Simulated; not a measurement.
**Gap series from Ru(0001) / 4.75 Å vacuum / Ru(0001)**

Wanted: the decay constant and apparent barrier from a series of gaps about Ru(0001) / 4.75 Å vacuum / Ru(0001).

Main program and level: unnamed code; plane-wave DFT, LDA, PAW files; density and current solved under bias between two reservoirs (Landauer), atoms on ideal sites; PAW set soft_1.

### Step 1. Starting point

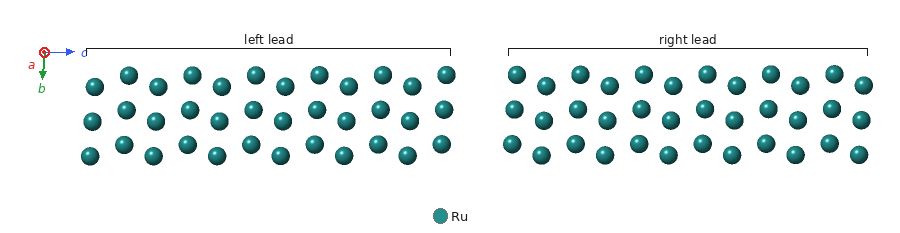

The cell as given, from the side, with the c axis across the page (ruthenium teal). 1×3×1 cells are drawn.

The cell holds 24 atoms: 24 Ru. Its edges and angles: a = 2.706 Å, b = 2.706 Å, c = 65.851 Å, α = 90.0°, β = 90.0°, γ = 120.0°. It derives from Ru. Regions: left lead, 12 atoms (12 Ru); right lead, 12 atoms (12 Ru). Vacuum lies along c.

### Step 2. Gap of 4.75 Å

The density is solved on a 8×8 mesh with one point along the slab's normal, since vacuum closes the cell; the transmission takes a finer 18×18 mesh, because tunnelling weighs small parts of the zone. The current is taken at 300 K, and the energy step of 0.036 eV resolves that Fermi function; the density is filled with the wider smearing of 0.1 eV, which the coarser mesh needs. The outer part of each lead acts as a reservoir.

input.yaml

```yaml
crystal:
  lattice:
    - [2.7058, 0.0, 0.0]
    - [-1.3529, 2.3432915376, 0.0]
    - [0.0, 0.0, 65.8509]
  atoms:
    - { symbol: Ru, position: [0.3333333333, 0.6666666667, 0.1063007491] }
    - { symbol: Ru, position: [0.6666666667, 0.3333333333, 0.1388128332] }
    - { symbol: Ru, position: [0.3333333333, 0.6666666667, 0.1713249174] }
    - { symbol: Ru, position: [0.6666666667, 0.3333333333, 0.2038370015] }
    - { symbol: Ru, position: [0.3333333333, 0.6666666667, 0.2363490856] }
    - { symbol: Ru, position: [0.6666666667, 0.3333333333, 0.2688611697] }
    - { symbol: Ru, position: [0.3333333333, 0.6666666667, 0.3013732538] }
    - { symbol: Ru, position: [0.6666666667, 0.3333333333, 0.3338853379] }
    - { symbol: Ru, position: [0.3333333333, 0.6666666667, 0.3663974221] }
    - { symbol: Ru, position: [0.6666666667, 0.3333333333, 0.3989095062] }
    - { symbol: Ru, position: [0.3333333333, 0.6666666667, 0.4314215903] }
    - { symbol: Ru, position: [0.6666666667, 0.3333333333, 0.4639336744] }
    - { symbol: Ru, position: [0.6666666667, 0.3333333333, 0.5360663256] }
    - { symbol: Ru, position: [0.3333333333, 0.6666666667, 0.5685784097] }
    - { symbol: Ru, position: [0.6666666667, 0.3333333333, 0.6010904938] }
    - { symbol: Ru, position: [0.3333333333, 0.6666666667, 0.6336025779] }
    - { symbol: Ru, position: [0.6666666667, 0.3333333333, 0.6661146621] }
    - { symbol: Ru, position: [0.3333333333, 0.6666666667, 0.6986267462] }
    - { symbol: Ru, position: [0.6666666667, 0.3333333333, 0.7311388303] }
    - { symbol: Ru, position: [0.3333333333, 0.6666666667, 0.7636509144] }
    - { symbol: Ru, position: [0.6666666667, 0.3333333333, 0.7961629985] }
    - { symbol: Ru, position: [0.3333333333, 0.6666666667, 0.8286750826] }
    - { symbol: Ru, position: [0.6666666667, 0.3333333333, 0.8611871668] }
    - { symbol: Ru, position: [0.3333333333, 0.6666666667, 0.8936992509] }
kpoints:
  mp_grid: { grid: [8, 8, 1] }
hamiltonian:
  xc: lda
  pseudopotentials: { kind: paw, paw: { folder: soft_1 }, xc_functional: pbe }
scf:
  occupations: { method: fermi_dirac, width: 0.1 }
  max_iter: 80
output:
  current_voltage:
    leads: [[5, 7], [17, 19]]
    bias: [0.6]
    kmesh: [18, 18]
    de: 0.036
    electrode_ends: [11, 12]
  write_potential: true
  write_density: true
  volumetric_format: npy
  elf: true
```

The run is started by

```
dft run input.yaml --threads 4 --pin off --max-ram 15360MiB --backend cpu --events-out ev --progress --plain --runs-dir out
```

Numbers of over 12 decimals in the logs are rounded to 6 here.

Log:

```text
Engine: dft, aarch64-unknown-linux-gnu
Pseudopotentials: kind: paw
Pseudopotential: Ru, paw, valence charge 16, recommended cutoff 420 eV (normal), soft_1/Ru.paw
Functional definition: SPW92
  exchange = slater_x
  correlation = pw_c
Crystal: 24 atoms, lattice volume = 417.526 Å³
Basis set: ecut = 420 eV, 8255 PW (Γ)
Bands: 231, of which v1, the nominal top of the filled ones, is band 192 counted from 1 (191 counted from 0)
Symmetry: 12 space group operations
Space group: P-6m2 (ITA 187), of the structure as read, at distance tolerance 7.5e-5 Å
k-points: 10 of 64 (time reversal used)
Non-local potential: Ru, projectors of the file, l = 0: 3, l = 1: 2, l = 2: 2, l = 3: 1
PAW form: soft (Blöchl's): semilocal exchange-correlation on the pseudo side does not see the compensation charge
PAW frozen core: Ru, regenerated for the run's functional, and the local potential with it (the file was generated under x = pbe(κ = 0.804, μ = 0.219515), c = pbe(β = 0.066725))
PAW one-centre angular grid: Ru, 590 points (default); XC on 64 Gauss nodes
Initial density: superposition of atomic densities (neutral atoms: chi_scale 0, normalization atom)
Initial wavefunctions: pseudopotential atomic-orbital guess
Functional: x = slater, c = lda
SCF iter   1: F=—  HF=-138213.738776 eV  |F-HF|=—  |Δ(HF+E_count)|=         —  Δρ=1.15e-1  dr2=1.03e2  ethr=3.10e-3  ⟨swp⟩=7.0  Hψ=8887  notcnv=0  defer=12
preconditioner: auto → LDOS  [metal: Δε(μ)=0.041 eV  Ē_g=5.337 eV  σ=0.100 eV  W_gap=0.10  n_scr=86 (ndim 8)  ℏωp=25.2 eV  f_vac=0.191  D(μ)=17.21/eV (n_scr^D=122)  β→1.0]
SCF iter   2: F=—  HF=-138217.243617 eV  |F-HF|=—  |Δ(HF+E_count)|=    3.50e0  Δρ=1.28e-1  dr2=7.85e1  ethr=3.10e-3  ⟨swp⟩=4.0  Hψ=6418  notcnv=0  defer=19
SCF iter   3: F=—  HF=-138194.857202 eV  |F-HF|=—  |Δ(HF+E_count)|=    2.24e1  Δρ=9.18e-3  dr2=1.59e0  ethr=3.10e-3  ⟨swp⟩=3.0  Hψ=5685  notcnv=0  defer=22
SCF iter   4: F=—  HF=-138194.782425 eV  |F-HF|=—  |Δ(HF+E_count)|=   7.48e-2  Δρ=3.68e-3  dr2=1.32e-1  ethr=4.14e-4  ⟨swp⟩=2.1  Hψ=3774  notcnv=0  defer=22
SCF iter   5: F=—  HF=-138194.763208 eV  |F-HF|=—  |Δ(HF+E_count)|=   1.92e-2  Δρ=1.52e-3  dr2=2.36e-2  ethr=3.43e-5  ⟨swp⟩=2.8  Hψ=4130  notcnv=0  defer=22
SCF iter   6: F=—  HF=-138194.758137 eV  |F-HF|=—  |Δ(HF+E_count)|=   5.07e-3  Δρ=4.10e-4  dr2=1.08e-3  ethr=6.15e-6  ⟨swp⟩=2.6  Hψ=3686  notcnv=0  defer=22
SCF iter   7: F=—  HF=-138194.758022 eV  |F-HF|=—  |Δ(HF+E_count)|=   1.15e-4  Δρ=1.33e-4  dr2=3.29e-4  ethr=2.83e-7  ⟨swp⟩=2.8  Hψ=4165  notcnv=0  defer=22
SCF iter   8: F=—  HF=-138194.758004 eV  |F-HF|=—  |Δ(HF+E_count)|=   1.76e-5  Δρ=4.53e-5  dr2=3.34e-5  ethr=8.58e-8  ⟨swp⟩=2.0  Hψ=3285  notcnv=0  defer=22
SCF iter   9: F=—  HF=-138194.758426 eV  |F-HF|=—  |Δ(HF+E_count)|=   4.22e-4  Δρ=2.14e-5  dr2=9.39e-6  ethr=8.69e-9  ⟨swp⟩=2.7  Hψ=3777  notcnv=0  defer=22
SCF iter  10: F=—  HF=-138194.758426 eV  |F-HF|=—  |Δ(HF+E_count)|=   2.64e-8  Δρ=8.12e-6  dr2=6.62e-7  ethr=2.45e-9  ⟨swp⟩=2.1  Hψ=3346  notcnv=0  defer=22
SCF iter  11: F=—  HF=-138194.758426 eV  |F-HF|=—  |Δ(HF+E_count)|=   4.64e-8  Δρ=3.61e-6  dr2=1.60e-7  ethr=2.60e-11  ⟨swp⟩=8.9  Hψ=7461  notcnv=0
SCF iter  12: F=-138194.758426 eV  HF=-138194.758426 eV  |F-HF|=1.16e-8  |Δ(HF+E_count)|=   2.33e-9  Δρ=1.58e-6  dr2=2.31e-8  ethr=2.60e-11  ⟨swp⟩=2.0  Hψ=4005  notcnv=0
SCF 1 converged in 12 iterations: F = -138194.758426 eV  dr2 = 2.31e-8
  greatest PAW one-centre occupation: 1.000 electrons in one spin orbital (limit 2), on the Ru atom at site 14 (counted from 0), in its partial waves of l = 0
bias +0 V, iteration  1: dr2 2.83e-1 eV, mean Fermi level 16.7802 eV
bias +0 V, iteration  2: dr2 8.72e-3 eV, mean Fermi level 16.7831 eV
bias +0 V, iteration  3: dr2 1.67e-3 eV, mean Fermi level 16.7828 eV
bias +0 V, iteration  4: dr2 1.85e-4 eV, mean Fermi level 16.7834 eV
bias +0 V, iteration  5: dr2 7.47e-6 eV, mean Fermi level 16.7836 eV
bias +0 V, iteration  6: dr2 6.38e-7 eV, mean Fermi level 16.7836 eV
bias +0 V, iteration  7: dr2 6.34e-8 eV, mean Fermi level 16.7836 eV
bias +0.6 V, iteration  1: dr2 7.25e2 eV, mean Fermi level 16.8129 eV
bias +0.6 V, iteration  2: dr2 1.99e2 eV, mean Fermi level 16.7949 eV
bias +0.6 V, iteration  3: dr2 1.85e0 eV, mean Fermi level 16.7880 eV
bias +0.6 V, iteration  4: dr2 2.36e-1 eV, mean Fermi level 16.7871 eV
bias +0.6 V, iteration  5: dr2 5.26e-2 eV, mean Fermi level 16.7879 eV
bias +0.6 V, iteration  6: dr2 5.60e-3 eV, mean Fermi level 16.7877 eV
bias +0.6 V, iteration  7: dr2 3.16e-4 eV, mean Fermi level 16.7875 eV
bias +0.6 V, iteration  8: dr2 1.03e-4 eV, mean Fermi level 16.7875 eV
bias +0.6 V, iteration  9: dr2 7.77e-6 eV, mean Fermi level 16.7874 eV
bias +0.6 V, iteration 10: dr2 6.47e-7 eV, mean Fermi level 16.7874 eV
bias +0.6 V, iteration 11: dr2 4.24e-8 eV, mean Fermi level 16.7874 eV
transmission: 167 of 1665 steps passed
transmission: 333 of 1665 steps passed
[...]
transmission: 1665 of 1665 steps passed
WARN: The output density's exchange-correlation potential varies sharply where the density is thin. Do not read a vacuum level from v_tot or v_xc, or from such a field of the output density. On a cell that repeats whose density bears no net charge and no dipole along the vacuum's axis use v_es (v_loc + v_h of the components); under efield.dipole_correction with no amplitude use v_es + v_field, which holds any externa [...]
SCF converged after 12 iterations
Free energy (F): -138194.758426 eV
Harris-Foulkes:  -138194.758426 eV  (|F-HF|=1.16e-8)
Internal energy: -138194.035194 eV  (E = F + TS)
E sigma→0 (E₀):  -138194.396810 eV
Entropy (-TS):   -0.723232 eV (-30.135 meV/atom)
Fermi energy:    16.773708 eV
--- Per-component energies (eV) ---
  E_band       = -3806.714015
  E_kinetic    = 11028.232868
  E_local      = -655581.752825  (includes V_loc(G=0)·N_el)
  E_nonlocal   = 10036.949254
  E_hartree    = 321393.191281
  E_xc         = -4052.129196
  E_vxc        = -5142.006980  (∫ρ·V_xc dr)
  E_paw        = -81163.401575  (= ΣΔE_a)
  E_vpaw       = -6934.480154  (= ΣTr[D̂ρ^β])
  E_aug_tail   = 0.012965  (compensation charges beyond the density's cutoff)
  E_ewald      = 260131.141608
  E_core_change = 13.720428  (= ΣΔE_core)
  E_smearing   = -0.723232  (= −TS)
  E_closure    = -0.000000  (closes the sum)
  Σ components = -138194.758426   (vs F -138194.758426, Δ=0.00e0)
--- Band table (eV; the first three rows and the last of 10) ---
  k-point 0: bands = [... 188 lower, 15.5777, 15.7723, 15.7723, 15.7724, 15.7724, 15.7844, 16.1096, 16.1096, ... 35 higher]
  k-point 1: bands = [... 188 lower, 15.3592, 15.3601, 15.4047, 15.4049, 15.5893, 15.6634, 15.6636, 15.7729, ... 35 higher]
  k-point 2: bands = [... 188 lower, 16.0561, 16.0562, 16.0907, 16.1531, 16.1675, 16.2246, 16.2930, 16.2931, ... 35 higher]
  k-point 9: bands = [... 188 lower, 17.3926, 17.4434, 17.4456, 17.4808, 17.7027, 17.7034, 17.7380, 17.7398, ... 35 higher]
--- Current–voltage curve ---
  leads      : [5, 7] from 7.00 to 30.55 and [17, 19] from 35.30 to 58.85 Å, reservoirs outside 21.99 and 43.86
  electrodes : end at 30.55 and 35.30 Å
  density    : 408 bands, filled at a thermal energy of 1.000e-1 eV; current at 300 K
  bias (V)   current (A)   every other point   every other energy   edges, levels   drop (V)   electrons moved   misfit (meV)   iterations
        +0      0.0000e0            0.0000e0             0.0000e0        0.0000e0     +0.000            0.00e0           61.5   7
      +0.6     6.1043e-6           6.2697e-6            6.0956e-6       1.4269e-8     +0.520           6.69e-3           69.8   11
  At 0 V the conductance is 1.3550e-5 S, 2.1370e14 S/m².
```

Wall time 8 min (4 threads of Arm Neoverse V1, shared host); peak memory 4.4 GiB; 27 min of CPU time.

Reading the cycles: dr2 is the Hartree energy of the density residual (eV), the measure of convergence; HF is the Harris–Foulkes estimate of the energy, which meets the free energy F at convergence.

This step gave:

* free energy: -138194.7584 eV
* energy at zero smearing: -138194.3968 eV
* Fermi energy: 16.77 eV
* conductance at 0 V: 2.14e14 S/m²
* conductance at 0 V per cell: 0.1749 G₀
* current at 0.6 V: 6.10e-6 A
* voltage drop at 0.6 V: 0.5204 V
* cell area: 6.340 Å²
* I/V at the lowest positive bias, per cell: 0.1313 G₀

Cell area 6.340 Å². Table of current through one cell, I by bias:

| bias (V) | current through one cell, I (μA) |
| --- | --- |
| 0.000 | 0 |
| 0.600 | 6.10 |

Curves for up to five of the biases; the window between the two Fermi levels is ±V/2. Transmission per spin, zone mean against energy, zero at the mean Fermi level; read off at these points:

| energy (eV) | 0 V | 0.6 V |
| --- | --- | --- |
| -0.576 | - | 0.112 |
| -0.504 | - | 0.0709 |
| -0.396 | - | 0.131 |
| -0.324 | - | 0.173 |
| -0.216 | 0.167 | 0.149 |
| -0.144 | 0.148 | 0.149 |
| -0.108 | 0.210 | 0.137 |
| -0.036 | 0.172 | 0.108 |
| 0.000 | 0.165 | 0.110 |
| 0.036 | 0.179 | 0.112 |
| 0.072 | 0.180 | 0.113 |
| 0.144 | 0.169 | 0.146 |
| 0.216 | 0.110 | 0.126 |
| 0.324 | - | 0.117 |
| 0.396 | - | 0.0747 |
| 0.504 | - | 0.0632 |
| 0.576 | - | 0.0829 |

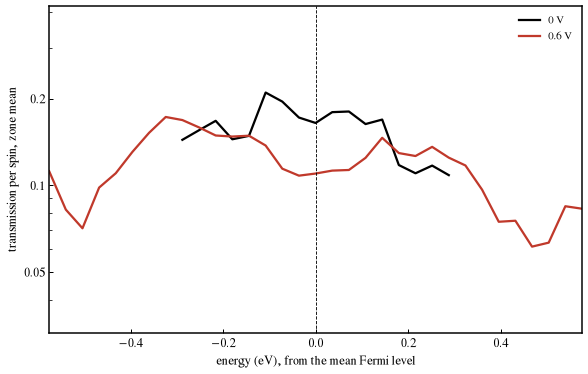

Transmission per spin, zone mean, plotted against energy.

Open channels of the leads at 0 V, zone mean against energy, zero at the Fermi level:

| energy (eV) | channels left | channels right |
| --- | --- | --- |
| -0.288 | 1.34 | 1.34 |
| -0.252 | 1.34 | 1.34 |
| -0.216 | 1.38 | 1.38 |
| -0.180 | 1.41 | 1.41 |
| -0.144 | 1.49 | 1.49 |
| -0.108 | 1.45 | 1.45 |
| -0.072 | 1.45 | 1.45 |
| -0.036 | 1.43 | 1.43 |
| 0.000 | 1.41 | 1.41 |
| 0.036 | 1.41 | 1.41 |
| 0.072 | 1.41 | 1.41 |
| 0.108 | 1.41 | 1.41 |
| 0.144 | 1.40 | 1.40 |
| 0.180 | 1.28 | 1.28 |
| 0.216 | 1.28 | 1.28 |
| 0.252 | 1.30 | 1.30 |
| 0.288 | 1.30 | 1.30 |

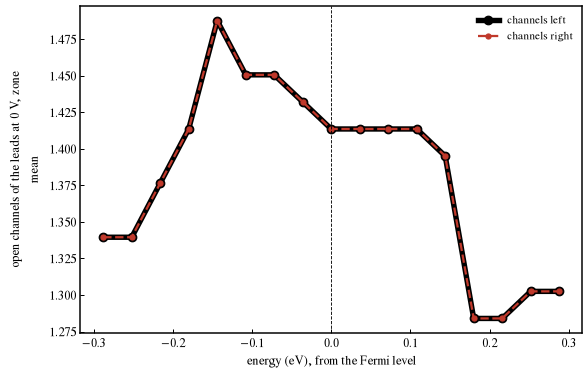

Open channels of the leads at 0 V, zone mean against energy.

Hartree potential energy less that at 0 V, planar mean, 0.6 V against z:

| z (Å) | Hartree potential energy less that at 0 V, planar mean, 0.6 V (eV) |
| --- | --- |
| 0 | 0.00457 |
| 5 | 0.282 |
| 10 | 0.303 |
| 15 | 0.291 |
| 20 | 0.273 |
| 25 | 0.244 |
| 30 | 0.261 |
| 35 | -0.265 |
| 40 | -0.257 |
| 45 | -0.264 |
| 50 | -0.283 |
| 55 | -0.294 |
| 60 | -0.296 |
| 65 | -0.0443 |

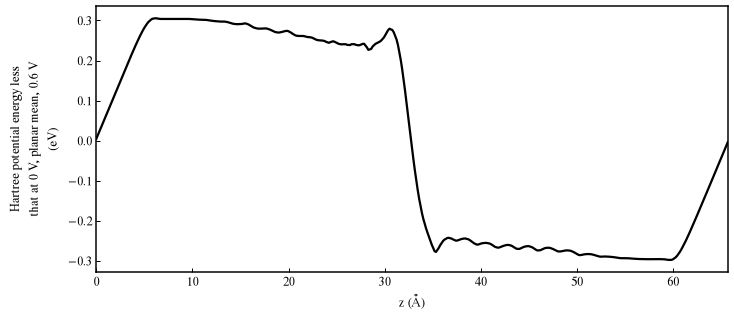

Hartree potential energy less that at 0 V, planar mean, 0.6 V against z.

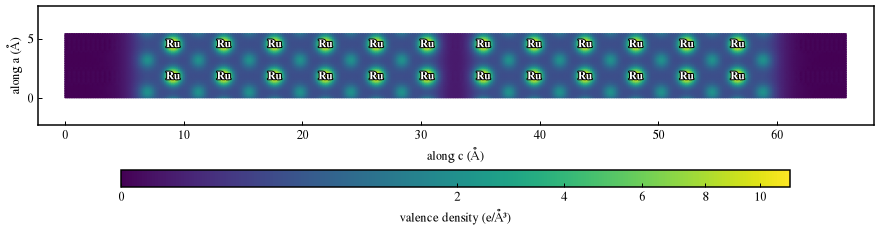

Valence density in the ca plane at fractional y = 0.333, with atoms of Ru within 0.2 Å of it. It is the smooth field of the valence electrons, not physical close to the nuclei. The colour scale is stretched toward low values.

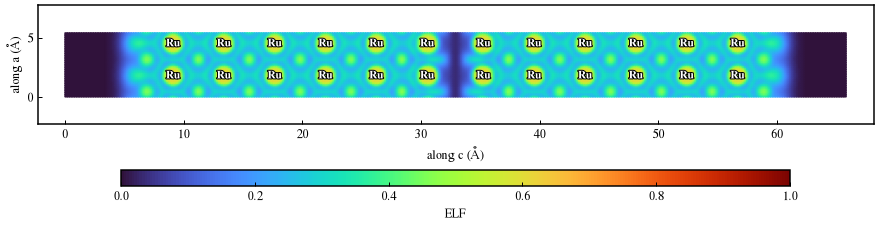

ELF in the ca plane at fractional y = 0.333, with atoms of Ru within 0.2 Å of it. It is the smooth field of the valence electrons, not physical close to the nuclei.

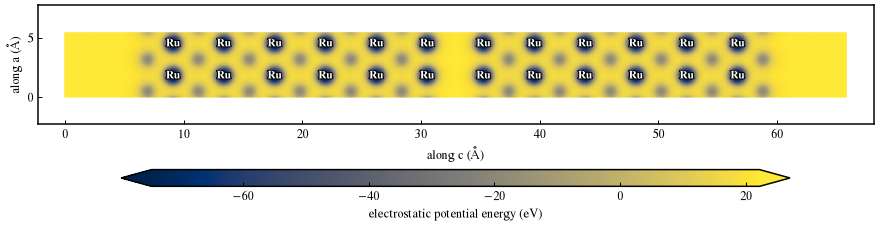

Electrostatic potential energy in the ca plane at fractional y = 0.333, with atoms of Ru within 0.2 Å of it. With pseudopotentials it is smooth inside the atoms' cores, unlike the true potential.

I/V at 0.6 V is 0.1313 G0 per cell. The conductance at 0 V is 1.3 times that: the 0 V transmission averaged over ±0.3 eV is 0.16; the step from there to 0.13 is the change of the transmission under bias.

By hand: at 0.6 V the transmission averages 0.133 per spin between −V/2 and V/2, so I ≈ G0 T V = 7.748×10⁻⁵ S × 0.133 × 0.6 V = 6.2e-6 A, against 6.1e-6 A from the program's sum.

### Step 3. The sweep at 6.5 Å, gap 6.5 A, plane to plane

The electrodes are moved to 6.5 Å; the physical settings stay.

The cell differs from the one that the last finished run ended in (c 65.851 → 67.601 Å).

input.yaml

```yaml
crystal:
  lattice:
    - [2.7058, 0.0, 0.0]
    - [-1.3529, 2.3432915376, 0.0]
    - [0.0, 0.0, 67.6009]
  atoms:
    - { symbol: Ru, position: [0.3333333333, 0.6666666667, 0.1035489172] }
    - { symbol: Ru, position: [0.6666666667, 0.3333333333, 0.1352193536] }
    - { symbol: Ru, position: [0.3333333333, 0.6666666667, 0.1668897899] }
    - { symbol: Ru, position: [0.6666666667, 0.3333333333, 0.1985602263] }
    - { symbol: Ru, position: [0.3333333333, 0.6666666667, 0.2302306626] }
    - { symbol: Ru, position: [0.6666666667, 0.3333333333, 0.2619010989] }
    - { symbol: Ru, position: [0.3333333333, 0.6666666667, 0.2935715353] }
    - { symbol: Ru, position: [0.6666666667, 0.3333333333, 0.3252419716] }
    - { symbol: Ru, position: [0.3333333333, 0.6666666667, 0.356912408] }
    - { symbol: Ru, position: [0.6666666667, 0.3333333333, 0.3885828443] }
    - { symbol: Ru, position: [0.3333333333, 0.6666666667, 0.4202532807] }
    - { symbol: Ru, position: [0.6666666667, 0.3333333333, 0.451923717] }
    - { symbol: Ru, position: [0.6666666667, 0.3333333333, 0.548076283] }
    - { symbol: Ru, position: [0.3333333333, 0.6666666667, 0.5797467193] }
    - { symbol: Ru, position: [0.6666666667, 0.3333333333, 0.6114171557] }
    - { symbol: Ru, position: [0.3333333333, 0.6666666667, 0.643087592] }
    - { symbol: Ru, position: [0.6666666667, 0.3333333333, 0.6747580284] }
    - { symbol: Ru, position: [0.3333333333, 0.6666666667, 0.7064284647] }
    - { symbol: Ru, position: [0.6666666667, 0.3333333333, 0.7380989011] }
    - { symbol: Ru, position: [0.3333333333, 0.6666666667, 0.7697693374] }
    - { symbol: Ru, position: [0.6666666667, 0.3333333333, 0.8014397737] }
    - { symbol: Ru, position: [0.3333333333, 0.6666666667, 0.8331102101] }
    - { symbol: Ru, position: [0.6666666667, 0.3333333333, 0.8647806464] }
    - { symbol: Ru, position: [0.3333333333, 0.6666666667, 0.8964510828] }
kpoints:
  mp_grid: { grid: [8, 8, 1] }
hamiltonian:
  xc: lda
  pseudopotentials: { kind: paw, paw: { folder: soft_1 }, xc_functional: pbe }
scf:
  occupations: { method: fermi_dirac, width: 0.1 }
  max_iter: 80
output:
  current_voltage:
    leads: [[5, 7], [17, 19]]
    bias: [0.6]
    kmesh: [18, 18]
    de: 0.036
    electrode_ends: [11, 12]
  write_potential: true
  write_density: true
  volumetric_format: npy
```

Log:

```text
[...]
Crystal: 24 atoms, lattice volume = 428.622 Å³
Basis set: ecut = 420 eV, 8499 PW (Γ)
Bands: 231, of which v1, the nominal top of the filled ones, is band 192 counted from 1 (191 counted from 0)
Symmetry: 12 space group operations
[...]
k-points: 10 of 64 (time reversal used)
[...]
k-point 9: bands = [... 188 lower, 16.8645, 16.8668, 16.8793, 16.8814, 17.1318, 17.1318, 17.1678, 17.1679, ... 35 higher]
--- Current–voltage curve ---
[...]
electrodes : end at 30.55 and 37.05 Å
  density    : 412 bands, filled at a thermal energy of 1.000e-1 eV; current at 300 K
[...]
+0.6     3.8905e-7           3.6042e-7            3.9742e-7      7.9387e-11     +0.597           6.52e-3           57.7   10
  At 0 V the conductance is 8.0528e-7 S, 1.2701e13 S/m².
[key lines of the parts left out:]
SCF converged after 12 iterations
Free energy (F): -138194.669338 eV
Fermi energy:    16.202101 eV
```

The job ended after 8.1 min (4 threads; peak memory 4.3 GiB).

Numbers from this step:

```yaml
free_energy: -138194.6693 eV
energy_at_zero_smearing: -138194.3047 eV
fermi_energy: 16.20 eV
conductance_at_0_v: 1.27e13 S/m²
conductance_at_0_v_per_cell: 0.01039 G₀
current_at_0p6_v: 3.89e-7 A
voltage_drop_at_0p6_v: 0.5968 V
i_v_at_the_lowest_positive_bias_per_cell: 0.008369 G₀
```

Cell area 6.340 Å². The current through one cell, I by bias:

| bias (V) | current through one cell, I (nA) |
| --- | --- |
| 0.000 | 0 |
| 0.600 | 389 |

I/V at 0.6 V is 0.008369 G0 per cell, against 0.1313 at 4.75 Å.

[end of part 1 of 2]

[Logs are printed without paths, hosts, clocks, repeated set-up lines and the standing remarks that a program may print on its own settings, such as how far it seeks lower states.]

[Hosts, paths, dates, database ids (printed as entryN), source tags and the programs' standing remarks are cut or masked in the printed files.]
